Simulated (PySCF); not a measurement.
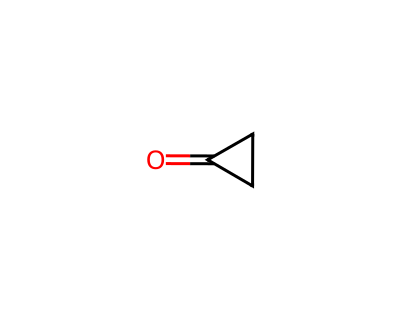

The drawing above gives the connectivity. Computed geometry: PBE0-D3(BJ)/def2-SVP optimisation. No frequency run is at hand to confirm it as a minimum.

What does the molecule look like in three dimensions?

The molecule is C3H4O. SMILES: `O=C1CC1`. Independent rings (smallest set): 1 of 3 members. Among its groups: ketone. This geometry has C2v symmetry.

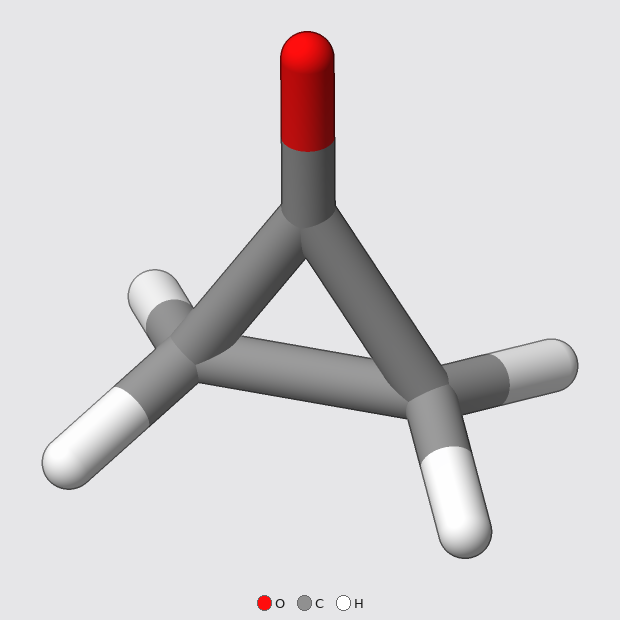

Time and hardware: the PBE0-D3(BJ)/def2-SVP geometry optimisation behind this (8 atoms in its input) needed 6.2 s (wall time) on one thread (processor not recorded).
